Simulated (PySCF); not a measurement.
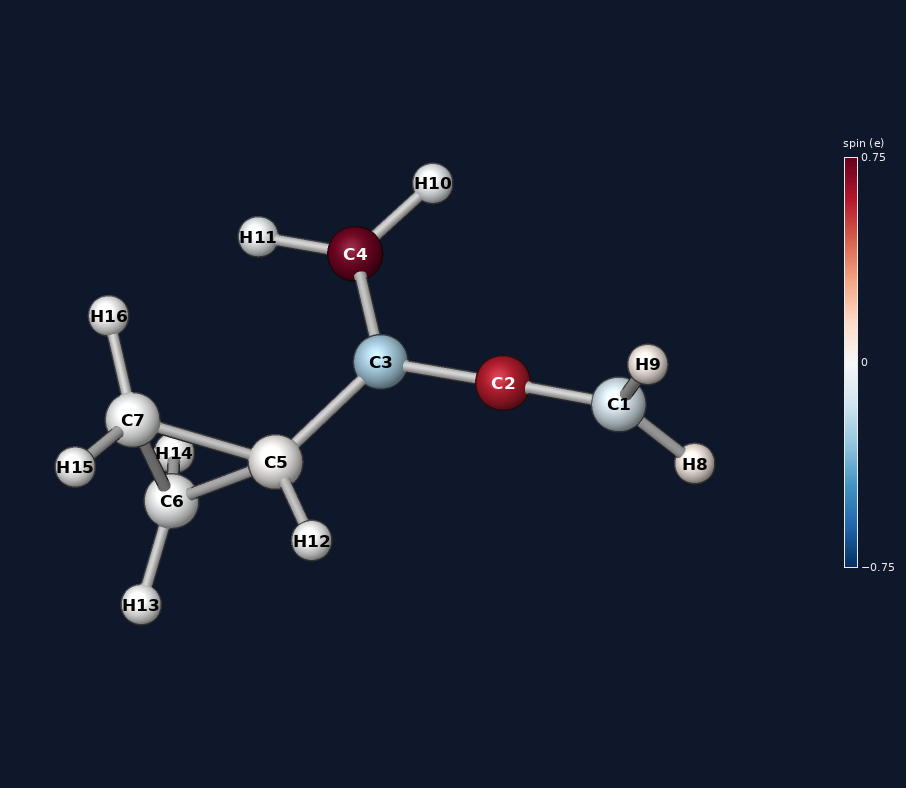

Atoms are coloured by their Mulliken spin populations. State: neutral, doublet. The computed structure is the end point of a GFN2-xTB optimisation. No frequency run is at hand to confirm it as a minimum. Level of theory: UKS B3LYP, pcH-1 on C H, non-relativistic (PySCF 2.14.0).

> Which atom carries the largest spin population?

C4 (0.72 e).

> Which atom has the lowest spin population?

C3 (−0.24 e); a negative value comes from spin polarisation.

List the Mulliken spin populations.

```json
{"atom": "C1", "value (e)": "−0.11"}
{"atom": "C2", "value (e)": "0.59"}
{"atom": "C3", "value (e)": "−0.24"}
{"atom": "C4", "value (e)": "0.72"}
{"atom": "C5", "value (e)": "0.01"}
{"atom": "C6", "value (e)": "−0.01"}
{"atom": "C7", "value (e)": "−0.01"}
{"atom": "H8", "value (e)": "0.05"}
{"atom": "H9", "value (e)": "0.05"}
{"atom": "H10", "value (e)": "−0.03"}
{"atom": "H11", "value (e)": "−0.03"}
{"atom": "H12", "value (e)": "0.00"}
{"atom": "H13", "value (e)": "0.00"}
{"atom": "H14", "value (e)": "0.00"}
{"atom": "H15", "value (e)": "0.00"}
{"atom": "H16", "value (e)": "0.00"}
```

Mulliken values depend strongly on the basis set.

The PySCF run behind this (16 atoms in its input) needed 65 s of wall time on one thread of Arm Neoverse V1, with a peak memory of 0.97 GiB. The host was shared with other jobs.
